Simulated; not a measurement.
```csv
atom,x (Å),y (Å),z (Å)
Si,-0.5216,-0.3910,-0.0435
N,0.9075,0.2865,-1.0255
C,0.7386,0.7139,-2.4121
N,-0.3805,0.9961,0.8421
C,-0.9935,1.5883,1.9890
H,0.6757,1.0969,-0.1800
H,-1.5959,-0.6080,-1.0726
Si,0.0872,-2.4813,0.8600
H,1.7973,-0.1755,-0.8733
H,0.6937,-0.1379,-3.0932
H,-0.1969,1.2685,-2.4924
H,1.5580,1.3680,-2.7161
H,-1.0247,0.9203,2.8624
H,-2.0254,1.9213,1.8070
H,-0.4316,2.4763,2.3010
H,-0.7132,-2.7715,2.0816
H,1.5267,-2.4546,1.2554
H,-0.1011,-3.6164,-0.0900
```

A transition-state structure; geometry: PBE0-D4/def2-TZVP.

The calculation used an electronic-structure code, RKS PBE0-D4/def2-TZVPP.

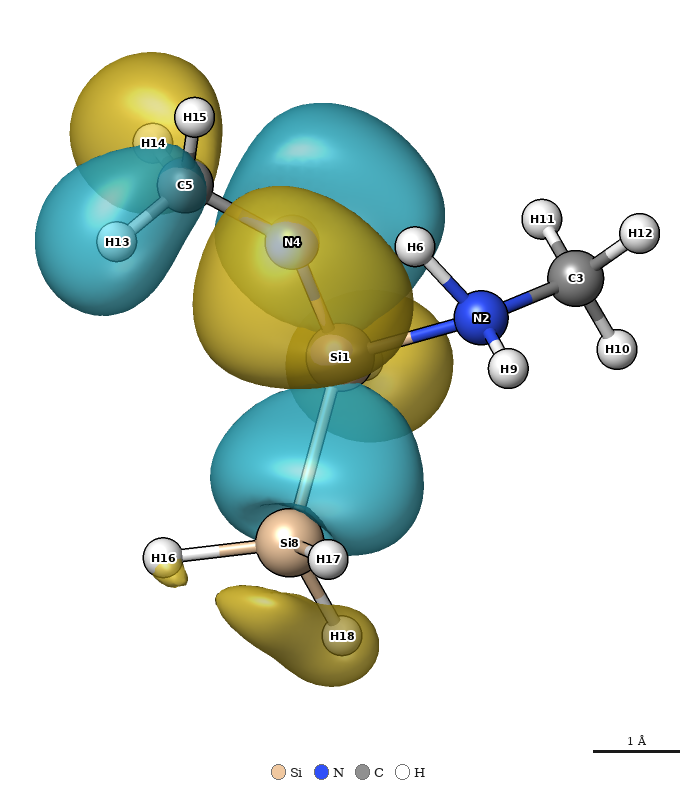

C₂H₁₂N₂Si₂. The HOMO at ±0.06 Å⁻³ᐟ² (yellow and cyan are the two phases), seen at a tilt.

> Describe this orbital and give its energy.

Its weight (Hirshfeld) is mainly on N4 (about 50 %), Si1 (about 15 %), C5 (about 10 %) and Si8 (about 5 %). Its energy is −5.50 eV.

Cost: the PBE0-D4/def2-TZVPP run behind this (18 atoms in its input) needed 9.5 s of wall time on one NVIDIA H100 GPU, with 2 threads of AMD EPYC 7R13. The host and GPU were shared with other jobs. The program was a development build.
